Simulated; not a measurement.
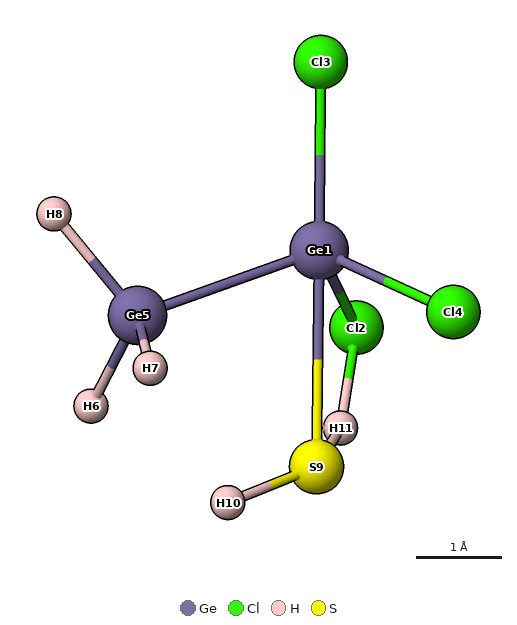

Fig. 1: The starting structure (ball-and-stick view, seen at a tilt; atoms are numbered from 1 in the order of the input). Sticks mark near contacts.

Ge$_{2}$H$_{5}$SCl$_{3}$: geometry relaxation (part 1 of 2)

The run: geometry relaxation of Ge$_{2}$H$_{5}$SCl$_{3}$. Method and program: RKS PBE/def2-SVP.

The input holds or restrains some coordinates. It belongs to a series of runs on one base structure; here: pulled along the bonds that form and break, towards end A. Figures and captions count atoms from 1; the log counts them from 0 in places.

**The input**
```yaml
crystal:
  periodic: [false, false, false]
  atoms:
    - { symbol: Ge, position_ang: [0.0, 0.0, 0.0] }
    - { symbol: Cl, position_ang: [0.0, 0.0, 2.57] }
    - { symbol: Cl, position_ang: [2.0935, 0.0, -0.7393] }
    - { symbol: Cl, position_ang: [-1.0456, 1.8115, -0.7393] }
    - { symbol: Ge, position_ang: [-1.1304, -1.9584, -0.7992] }
    - { symbol: H, position_ang: [-1.8281, -2.673, 0.3861] }
    - { symbol: H, position_ang: [-2.1918, -1.5497, -1.8522] }
    - { symbol: H, position_ang: [-0.1029, -2.92, -1.4487] }
    - { symbol: S, position_ang: [-2.4199, 0.0, 0.8041] }
    - { symbol: H, position_ang: [-3.1755, -0.8728, 0.0121] }
    - { symbol: H, position_ang: [-1.4563, 0.0, 2.0643] }
basis:
  gaussian: { orbitals: def2-SVP }
hamiltonian:
  xc: pbe
relax:
  f_tol: 0.15
  max_steps: 25
  restrain:
    - { distance: [0, 8], at: 3.45, k: 30.0 }
    - { distance: [10, 1], at: 2.57, k: 30.0 }
    - { distance: [0, 1], at: 2.22, k: 30.0 }
    - { distance: [10, 8], at: 1.4, k: 30.0 }
```

Launch command:
```bash
dft run input.yaml --threads 4 --pin off --max-ram 5120MiB --backend cpu --events-out ev --progress --plain --runs-dir out
```

**The program's output**
```
The last accepted step is kept in [file] (removed where the run ends without a failure and the disk answers)
Engine: dft, aarch64-unknown-linux-gnu
Functional definition: PBE
  parameter kappa = 0.804
  parameter beta = 0.06672455060314922
  exchange = pbe_x(kappa = kappa, mu = beta*pi^2/3)
  correlation = pbe_c(beta = beta)
1782 factors; their error is unknown
mean field evaluation 1: about -161452.5103 eV, gradient 3.6e1 eV
mean field evaluation 2: about -161424.0448 eV, gradient 9.3e1 eV
mean field evaluation 4: about -161454.8120 eV, gradient 6.1e0 eV
mean field evaluation 8: about -161454.9352 eV, gradient 1.5e-1 eV
mean field evaluation 16: about -161454.8131 eV, gradient 9.3e-4 eV
mean field -161454.81305112 eV, -5933.3549416259 hartree, gradient 4.5e-5 eV, S^2 0.000000; 1 other end points of the search recorded, 0 dependent functions left out
the calculation of the forces begins
reference -161454.81308911 eV, -5933.3549430218 hartree; 68, 68 occupied and 93, 93 virtual orbitals, 1782 factors
relax step   1: F+E_penalty+E_count = -161454.81305112 eV  Δ(F+E_penalty+E_count) = +0.000e0 eV  max|allowed force component| = 2.990e0 eV/Å  E_restraint = 30.37263116 eV  max|allowed force component, restraints' pulls added| = 3.327e1 eV/Å  Δτ_max = 0.0000 Å  (42 SCF iters, accepted)
  distance Ge 0 - S 8 = 2.5500 Å
  distance H 10 - Cl 1 = 1.5416 Å
  distance Ge 0 - Cl 1 = 2.5700 Å
  distance H 10 - S 8 = 1.5864 Å
these checks for a lower state are left out or cut short: starts, cluster_reference, orbital_swaps, neighbouring_geometries, increment
1782 factors; their error is unknown
mean field evaluation 32: about -161455.4561 eV, gradient 1.7e-5 eV
mean field -161455.45608969 eV, -5933.3785728573 hartree, gradient 1.7e-5 eV, S^2 0.000000; 0 other end points of the search recorded, 0 dependent functions left out
[... from here on the field's lines of each further geometry are left out, up to the last ...]
relax step   2: F+E_penalty+E_count = -161455.45608969 eV  Δ(F+E_penalty+E_count) = -6.430e-1 eV  max|allowed force component| = 2.024e0 eV/Å  E_restraint = 14.01134749 eV  max|allowed force component, restraints' pulls added| = 2.263e1 eV/Å  Δτ_max = 0.1949 Å  (34 SCF iters, accepted)
relax step   3: F+E_penalty+E_count = -161456.01677622 eV  Δ(F+E_penalty+E_count) = -5.607e-1 eV  max|allowed force component| = 3.370e0 eV/Å  E_restraint = 4.07378244 eV  max|allowed force component, restraints' pulls added| = 1.138e1 eV/Å  Δτ_max = 0.1947 Å  (30 SCF iters, accepted)
relax step   4: F+E_penalty+E_count = -161456.86407465 eV  Δ(F+E_penalty+E_count) = -8.473e-1 eV  max|allowed force component| = 2.677e0 eV/Å  E_restraint = 0.40801557 eV  max|allowed force component, restraints' pulls added| = 5.088e0 eV/Å  Δτ_max = 0.1948 Å  (30 SCF iters, accepted)
relax step   5: F+E_penalty+E_count = -161457.70123604 eV  Δ(F+E_penalty+E_count) = -8.372e-1 eV  max|allowed force component| = 8.664e-1 eV/Å  E_restraint = 0.00126024 eV  max|allowed force component, restraints' pulls added| = 9.568e-1 eV/Å  Δτ_max = 0.1946 Å  (28 SCF iters, accepted)
relax step   6: F+E_penalty+E_count = -161457.94802961 eV  Δ(F+E_penalty+E_count) = -2.468e-1 eV  max|allowed force component| = 4.968e-1 eV/Å  E_restraint = 0.00241654 eV  max|allowed force component, restraints' pulls added| = 3.265e-1 eV/Å  Δτ_max = 0.1991 Å  (29 SCF iters, accepted)
relax step   7: F+E_penalty+E_count = -161458.03138309 eV  Δ(F+E_penalty+E_count) = -8.335e-2 eV  max|allowed force component| = 4.486e-1 eV/Å  E_restraint = 0.00286245 eV  max|allowed force component, restraints' pulls added| = 2.679e-1 eV/Å  Δτ_max = 0.2000 Å  (28 SCF iters, accepted)
relax step   8: F+E_penalty+E_count = -161458.09069449 eV  Δ(F+E_penalty+E_count) = -5.931e-2 eV  max|allowed force component| = 3.968e-1 eV/Å  E_restraint = 0.00325433 eV  max|allowed force component, restraints' pulls added| = 2.093e-1 eV/Å  Δτ_max = 0.2000 Å  (29 SCF iters, accepted)
relax step   9: F+E_penalty+E_count = -161458.13093864 eV  Δ(F+E_penalty+E_count) = -4.024e-2 eV  max|allowed force component| = 3.944e-1 eV/Å  E_restraint = 0.00374299 eV  max|allowed force component, restraints' pulls added| = 1.855e-1 eV/Å  Δτ_max = 0.2000 Å  (28 SCF iters, accepted)
relax step  10: F+E_penalty+E_count = -161458.15563189 eV  Δ(F+E_penalty+E_count) = -2.469e-2 eV  max|allowed force component| = 4.162e-1 eV/Å  E_restraint = 0.00412939 eV  max|allowed force component, restraints' pulls added| = 1.256e-1 eV/Å  Δτ_max = 0.2000 Å  (27 SCF iters, accepted)
relax step  11: F+E_penalty+E_count = -161458.15430202 eV  Δ(F+E_penalty+E_count) = +1.330e-3 eV  max|allowed force component| = 7.769e-1 eV/Å  E_restraint = 0.00223076 eV  max|allowed force component, restraints' pulls added| = 6.536e-1 eV/Å  Δτ_max = 0.1989 Å  (27 SCF iters, accepted)
relax step  12: F+E_penalty+E_count = -161458.18409634 eV  Δ(F+E_penalty+E_count) = -2.979e-2 eV  max|allowed force component| = 3.879e-1 eV/Å  E_restraint = 0.00499657 eV  max|allowed force component, restraints' pulls added| = 9.435e-2 eV/Å  Δτ_max = 0.1541 Å  (27 SCF iters, accepted)
relax step  13: F+E_penalty+E_count = -161458.18068581 eV  Δ(F+E_penalty+E_count) = +3.411e-3 eV  max|allowed force component| = 5.960e-1 eV/Å  E_restraint = 0.00510328 eV  max|allowed force component, restraints' pulls added| = 4.679e-1 eV/Å  Δτ_max = 0.1706 Å  (27 SCF iters, rejected (line search))
the calculation of the forces begins
reference -161458.18897565 eV, -5933.4790045641 hartree; 68, 68 occupied and 93, 93 virtual orbitals, 1782 factors
relax step  14: F+E_penalty+E_count = -161458.18893604 eV  Δ(F+E_penalty+E_count) = -4.840e-3 eV  max|allowed force component| = 4.440e-1 eV/Å  E_restraint = 0.00427623 eV  max|allowed force component, restraints' pulls added| = 6.302e-2 eV/Å  Δτ_max = 0.0832 Å  (24 SCF iters, accepted)
  distance Ge 0 - S 8 = 3.4561 Å
  distance H 10 - Cl 1 = 2.5695 Å
  distance Ge 0 - Cl 1 = 2.2138 Å
  distance H 10 - S 8 = 1.3855 Å
1782 factors; their error is unknown
mean field evaluation 128: about -161458.1889 eV, gradient 1.9e-3 eV
```

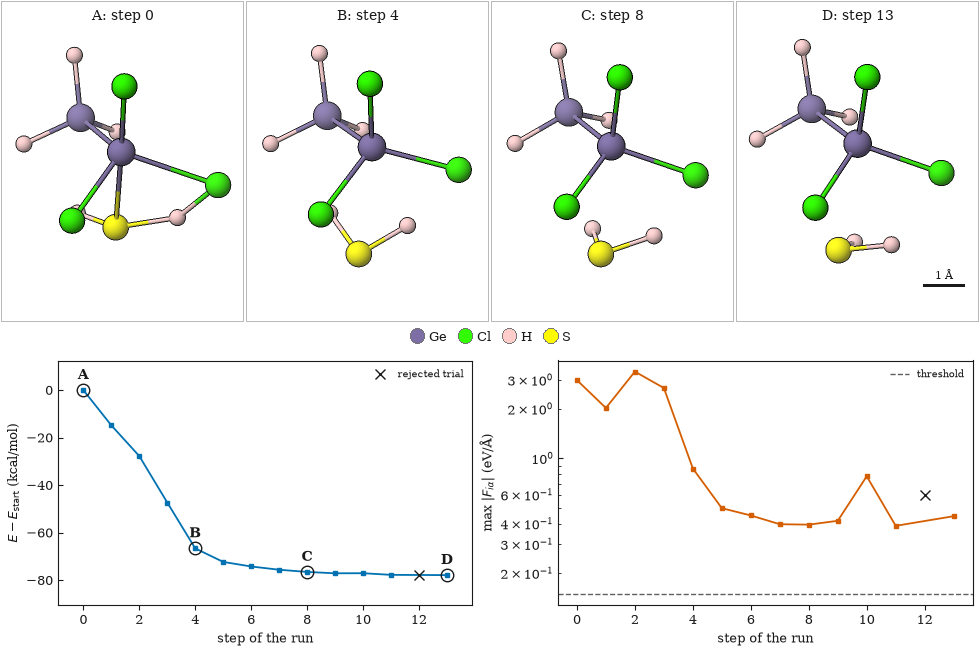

Fig. 2: Frames of the restrained relaxation (ball-and-stick view, seen at a tilt) above the curves, on which the letters mark them (the first geometry is step 0 here and step 1 in the log).

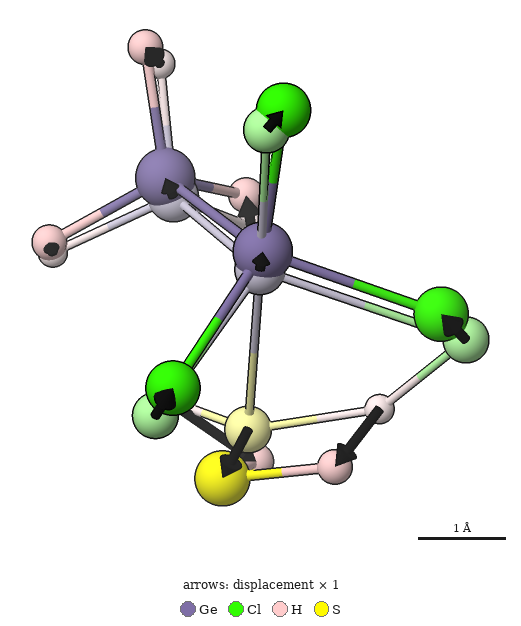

Fig. 3: Start (faint) and end (solid) with the displacements as black arrows, at true length (ball-and-stick view, seen at a tilt). The two geometries are laid on each other by the best rigid fit. After 13 geometry steps the energy has fallen by 77.8 kcal/mol. The largest force component goes from 3 to 0.44 eV/Å. The line search rejected the trial step at point 12 (counted from 0) and went back. H10 moves most after the best rigid fit: 1.43 Å. Largest moves by element: H 1.43 Å, S 0.73 Å, Cl 0.55 Å, Ge 0.26 Å. Among the contacts that change: Cl2–H11 1.542 → 2.569 Å, Ge1–S9 2.550 → 3.456 Å, Ge1–Cl2 2.570 → 2.214 Å, S9–H11 1.586 → 1.386 Å. Bonds break: Cl2–H11 (1.54 → 2.57 Å), Ge1–S9 (2.55 → 3.46 Å). Among the angles that change: H10–S9–H11 141.0° → 91.5°, Cl4–Ge1–Ge5 109.5° → 116.0°, Cl2–Ge1–Cl3 109.5° → 104.1°. (Atoms are counted from 1 in the order of the input.)

```
mean field -161458.18893604 eV, -5933.4790031084 hartree, gradient 3.9e-5 eV, S^2 0.000000; 1 other end points of the search recorded, 0 dependent functions left out
the calculation of the forces begins
reference -161458.18897565 eV, -5933.4790045641 hartree; 68, 68 occupied and 93, 93 virtual orbitals, 1782 factors
Total energy: -161458.18897565 eV, -5933.4790045641 hartree
Atom 0 at     0.203025    -0.063617    -0.052442 Å, force     0.195158    -0.012428     0.131193 eV/Å
Atom 1 at     0.258421     0.006847     2.159516 Å, force     0.006769    -0.021771    -0.175955 eV/Å
Atom 2 at     2.308050    -0.131316    -0.635811 Å, force    -0.005843     0.012356    -0.001581 eV/Å
Atom 3 at    -0.529106     1.877485    -0.715618 Å, force    -0.004400    -0.008570     0.009725 eV/Å
Atom 4 at    -0.946200    -2.023200    -0.982978 Å, force    -0.013776     0.006003    -0.004666 eV/Å
Atom 5 at    -1.523842    -2.856645     0.182938 Å, force     0.005232     0.001245    -0.003516 eV/Å
Atom 6 at    -2.041666    -1.533570    -1.953971 Å, force     0.008858    -0.008756    -0.003032 eV/Å
Atom 7 at     0.147626    -2.827487    -1.736274 Å, force    -0.001054     0.001261     0.007517 eV/Å
Atom 8 at    -3.143980     0.121166     0.788843 Å, force     0.098972     0.015207     0.444032 eV/Å
Atom 9 at    -3.708079    -0.993469     1.339805 Å, force     0.017265     0.038773    -0.017195 eV/Å
Atom 10 at    -2.281250     0.261406     1.863892 Å, force    -0.307181    -0.023319    -0.386521 eV/Å
Dipole moment:    -0.448005    -0.553222    -0.008047 e Å
```

**Trajectory as extended XYZ (Å, eV, eV/Å), 14 frames, from step=1 to step=14**
```
11
Properties=species:S:1:pos:R:3:forces:R:3 step=1 energy=-161454.81305
Ge    0.0000    0.0000    0.0000   -0.3891   0.2832  -0.4746
Cl    0.0000    0.0000    2.5700    0.8662   0.2903  -0.6455
Cl    2.0935    0.0000   -0.7393    0.0240   0.3267   0.4033
Cl   -1.0456    1.8115   -0.7393    1.8512   1.0296  -0.8466
Ge   -1.1304   -1.9584   -0.7992    0.5280  -1.3918  -0.2720
H    -1.8281   -2.6730    0.3861    0.2346  -0.1749  -0.1194
H    -2.1918   -1.5497   -1.8522    0.1005   0.2112   0.0196
H    -0.1029   -2.9200   -1.4487    0.1503  -0.1895  -0.2004
S    -2.4199    0.0000    0.8041   -2.9901   0.7638   0.8486
H    -3.1755   -0.8728    0.0121    0.3508   0.0524   1.2215
H    -1.4563    0.0000    2.0643   -0.7264  -1.2011   0.0654
```

The PBE/def2-SVP relaxation behind this (11 atoms in its input) took 39 s (wall time) on 4 threads of Arm Neoverse V2, with a peak memory of 0.29 GiB. The host was shared, so the time is rough. The program was a development build.
